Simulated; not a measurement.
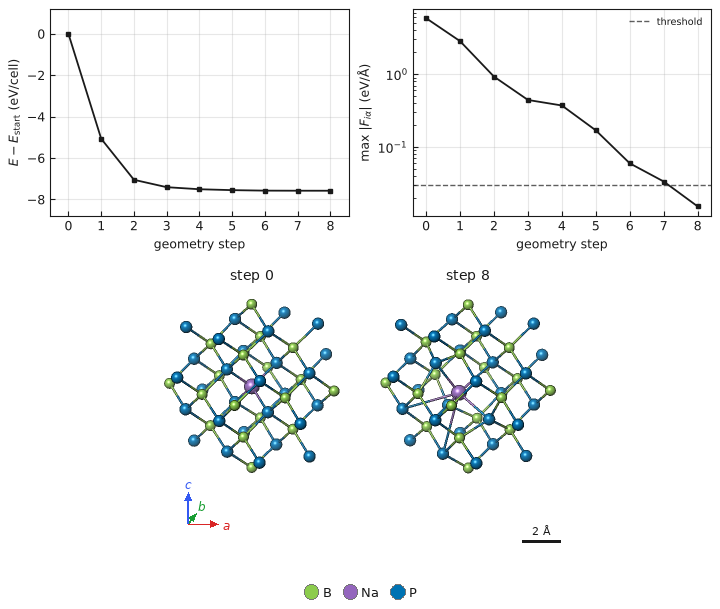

First and last geometry of a relaxation of a defect cell of composition B$_{30}$NaP$_{32}$ (cell charge +1), with the history of the run. A ball-and-stick model of the atoms within 5.0 Å of the atom that moves most (axes of the cell of the calculation (origin shifted)), seen slightly off an axis.

Level of theory: DFT, PBEsol, PAW, plane waves. Set-up: plane-wave cutoff 420 eV; k-point mesh 1 × 1 × 1; mesh shifted by (0.25, 0.25, 0.25); no spin polarisation; atoms relaxed in a fixed cell; force threshold 0.03 eV/Å; at most 80 steps.

Did the run converge, and what did it change?

It converged. The largest moves, 0.65 Å, are those of Na and P atoms. By element the largest moves are Na 0.65 Å, P 0.65 Å, B 0.11 Å. The cell stays as it was. Near-neighbour distances that change, for instance: Na–P 1.934 → 2.597 Å, Na–P 3.796 → 3.161 Å, Na–P 1.934 → 2.390 Å, P–P 3.275 → 2.828 Å. New bonds form: Na–P (3.80 → 3.16 Å). Among the angles between lasting bonds that change: B–P–Na 108.6° → 75.7°, B–P–Na 111.2° → 79.9°, P–B–P 109.8° → 91.0°. The energy falls by 7.578 eV per cell of the calculation in 8 geometry steps. The largest force component goes from 5.9 to 0.015 eV/Å. Cost: 37 s on 7 threads of Arm Neoverse-V2, peak memory 1.3 GiB.

Limits of the set-up: the cell is charged, on a uniform background, and energies carry no finite-size correction.
